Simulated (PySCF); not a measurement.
Geometry relaxation of C$_{2}$H$_{7}$Ge$_{2}$N

The run: geometry relaxation of C$_{2}$H$_{7}$Ge$_{2}$N. Method and program: PBE0-D3(BJ)/def2-SVP geometry optimisation, gas phase (PySCF 2.14.0).

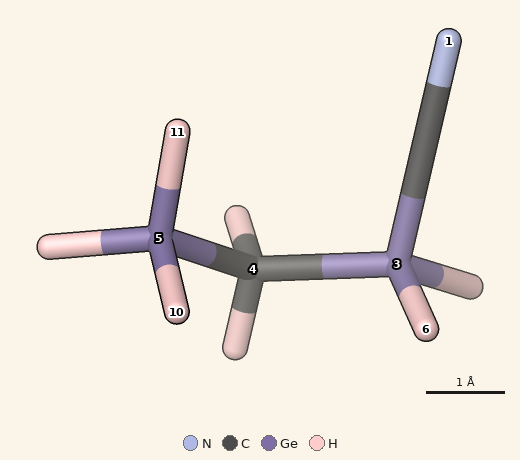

Figure 1. The structure as given in the input (stick view, seen at a tilt; atoms are numbered from 1 in the order of the input). Sticks mark near contacts. Bond lengths as drawn: C–Ge 1.92 to 1.97 Å, C–H 1.06 to 1.10 Å, C–N 1.15 Å and Ge–H 1.48 to 1.51 Å.

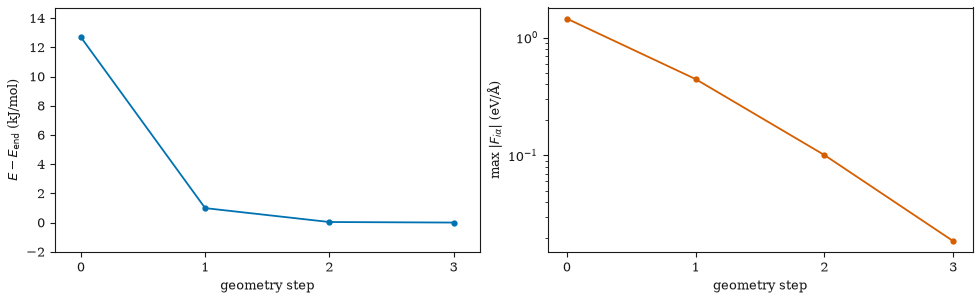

Figure 2. Progress of the relaxation, step by step (steps are counted from 0).

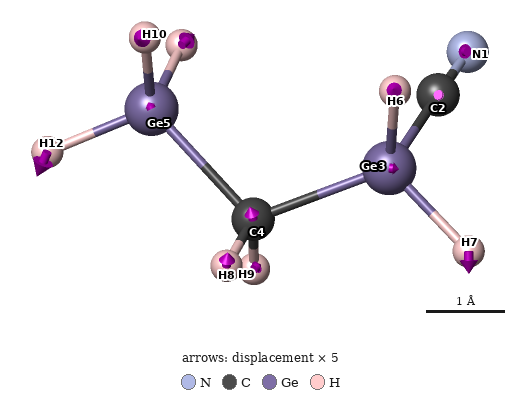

Figure 3. The starting structure with the displacements as pink arrows, magnified 5 times (ball-and-stick view, seen at a tilt). The two geometries are laid on each other by the best rigid fit. Over 3 geometry steps the energy falls by 12.7 kJ/mol. Largest force component: 1.4 eV/Å at the start, 0.019 eV/Å at the end. The largest move after the best rigid fit is that of H12, 0.076 Å. Largest moves by element: H 0.076 Å, C 0.039 Å, N 0.036 Å, Ge 0.026 Å. Among the contacts that change: Ge5–H12 1.484 → 1.539 Å, Ge5–H11 1.489 → 1.536 Å, C4–H9 1.059 → 1.101 Å, Ge3–H6 1.503 → 1.535 Å. Among the angles that change: Ge3–C4–H9 111.0° → 108.3°, C4–Ge3–H6 115.1° → 112.4°, H10–Ge5–H11 107.2° → 109.5°. (Atoms are counted from 1 in the order of the input.)

These pictures come from the run below.

### The input
```
{"job": {"xc": "PBE0", "basis": "def2-SVP", "d3": "d3bj", "grid": 1, "shake": 0.01, "kind": "geom"}, "charge": 0, "multiplicity": 1}
N      3.232510     0.560210     0.062970
C      2.299110    -0.113380     0.128080
Ge     0.748040    -1.247760     0.216550
C     -0.642950    -0.447750    -0.848790
Ge    -1.235260     1.305420    -0.169350
H      0.441430    -1.360700     1.683460
H      1.227010    -2.587640    -0.294640
H     -1.513810    -1.124190    -0.861710
H     -0.335950    -0.340810    -1.856950
H     -1.729270     1.194540     1.257140
H     -0.109440     2.279230    -0.171590
H     -2.341740     1.854570    -0.992270
```

The first line tells a small driver script what to run in PySCF; the rest is the geometry in Å.

Run as:
```bash
OMP_NUM_THREADS=1 python <driver script> task.json out
```

### What the program printed
```
step   0  E = -4287.85292903  max force = 0.028165
step   1  E = -4287.85738733  max force = 0.008632
step   2  E = -4287.85775013  max force = 0.001956
step   3  E = -4287.85776427  max force = 0.000364
optimisation converged
```

### Trajectory as extended XYZ (Å, eV, eV/Å), 4 frames, from step=0 to step=3
```
12
Properties=species:S:1:pos:R:3:forces:R:3 step=0 energy=-116678.42125
N     3.2325    0.5602    0.0630    0.6844   0.5153  -0.0509
C     2.2991   -0.1134    0.1281   -0.5361  -0.3433  -0.0013
Ge    0.7480   -1.2478    0.2165    0.2680   0.0658  -0.2863
C    -0.6430   -0.4477   -0.8488   -0.9263   0.0632   1.4246
Ge   -1.2353    1.3054   -0.1694    0.1972  -0.7171   0.1952
H     0.4414   -1.3607    1.6835   -0.2716   0.0191   0.5610
H     1.2270   -2.5876   -0.2946    0.0854  -0.4113  -0.2189
H    -1.5138   -1.1242   -0.8617    0.0299  -0.0086   0.0985
H    -0.3360   -0.3408   -1.8570    0.6242   0.1690  -1.4483
H    -1.7293    1.1945    1.2571   -0.1505  -0.1917   0.4657
H    -0.1094    2.2792   -0.1716    0.7905   0.5506  -0.0638
H    -2.3417    1.8546   -0.9923   -0.7951   0.2889  -0.6755
12
Properties=species:S:1:pos:R:3:forces:R:3 step=1 energy=-116678.54256
N     3.4957    0.7642   -0.0133    0.0239   0.0489  -0.0176
C     2.5588    0.0861    0.0655   -0.0665  -0.0944   0.0179
Ge    1.0001   -1.0552    0.1866   -0.0375  -0.0408   0.1552
C    -0.4405   -0.1971   -0.7987    0.2394   0.0137  -0.4439
Ge   -0.9889    1.5565   -0.1137   -0.1140   0.2224   0.0052
H     0.6652   -1.1679    1.6914    0.0707  -0.0034  -0.1640
H     1.4270   -2.4220   -0.3878   -0.0487   0.1270   0.0312
H    -1.3089   -0.8720   -0.7927   -0.0548  -0.0346   0.0235
H    -0.1202   -0.0867   -1.8592   -0.1055  -0.0353   0.3615
H    -1.4886    1.3869    1.3422    0.0398   0.0367  -0.1306
H     0.2081    2.5407   -0.1369   -0.1700  -0.1464  -0.0077
H    -2.1474    2.1071   -0.9967    0.2232  -0.0937   0.1693
12
Properties=species:S:1:pos:R:3:forces:R:3 step=2 energy=-116678.55244
N     3.4858    0.7683   -0.0189   -0.0136   0.0162  -0.0121
C     2.5522    0.0857    0.0651    0.0267  -0.0177   0.0101
Ge    0.9970   -1.0540    0.1905   -0.0301   0.0220   0.0300
C    -0.4386   -0.1989   -0.7993    0.0261  -0.0094  -0.1006
Ge   -0.9880    1.5564   -0.1129   -0.0217   0.0114  -0.0009
H     0.6759   -1.1740    1.6867    0.0108  -0.0054   0.0058
H     1.4190   -2.4099   -0.3904   -0.0003  -0.0140  -0.0166
H    -1.3093   -0.8741   -0.7926   -0.0004   0.0043   0.0173
H    -0.1188   -0.0898   -1.8495   -0.0124  -0.0023   0.0599
H    -1.4886    1.3974    1.3345   -0.0012   0.0001   0.0065
H     0.2025    2.5275   -0.1381    0.0088  -0.0031  -0.0046
H    -2.1290    2.1061   -0.9888    0.0072  -0.0022   0.0050
12
Properties=species:S:1:pos:R:3:forces:R:3 step=3 energy=-116678.55282
N     3.4809    0.7725   -0.0241   -0.0117   0.0128  -0.0101
C     2.5506    0.0858    0.0639    0.0187  -0.0183   0.0099
Ge    0.9956   -1.0548    0.1927   -0.0108   0.0080   0.0049
C    -0.4390   -0.1994   -0.7988   -0.0052  -0.0041  -0.0119
Ge   -0.9872    1.5570   -0.1128   -0.0007  -0.0017   0.0035
H     0.6801   -1.1780    1.6898    0.0035  -0.0019   0.0021
H     1.4157   -2.4100   -0.3936   -0.0012  -0.0018  -0.0043
H    -1.3103   -0.8738   -0.7903    0.0002   0.0017   0.0100
H    -0.1188   -0.0910   -1.8469    0.0058   0.0001  -0.0011
H    -1.4879    1.3999    1.3351    0.0004  -0.0003   0.0025
H     0.2064    2.5240   -0.1397    0.0072   0.0022  -0.0015
H    -2.1261    2.1084   -0.9887   -0.0061   0.0032  -0.0040
```

### Results in brief

```csv
quantity,value
outcome,converged
total energy,−4287.857764 hartree
dipole moment,4.10 D
point group,C1
hardware,"1 CPU thread, shared host"
wall time,45 s
peak memory,0.54 GiB
```

Hardware: one thread of Arm Neoverse V1. The machine was shared with other jobs.
